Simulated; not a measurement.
# Which axis? Three views of BaPbO₃

BaPbO₃ in the trigonal space group R3̄c, a = 6.097 Å and c = 14.595 Å. The picture shows the structure after relaxing cell and atoms with PBEsol.

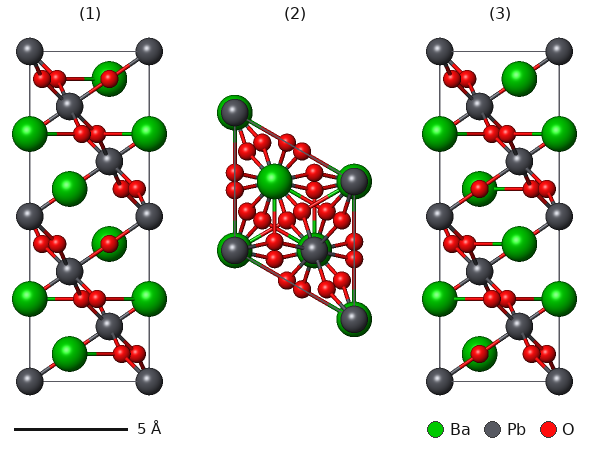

## Exercises

1. Which panel looks down c?

## Answers

1. Panel (2). Down c the outline of a hexagonal cell is a rhombus with angles of 60° and 120°, 6.10 Å on a side. The other two show rectangles of 5.28 by 14.59 Å, since a and b make an angle of 120° and so one of them is seen foreshortened.

Atoms that lie behind one another merge in such a view: the 50 balls drawn show at 30 places down a, 30 places down b and 28 places down c.

The structure was constructed for the calculation and doesn't come from an experiment.

The run (cell relaxation, PBEsol, BaPbO3, 10 atoms, k-mesh 8×8×8, cutoff 420 eV) took 75 s on 4 threads of Arm Neoverse V1, shared host.
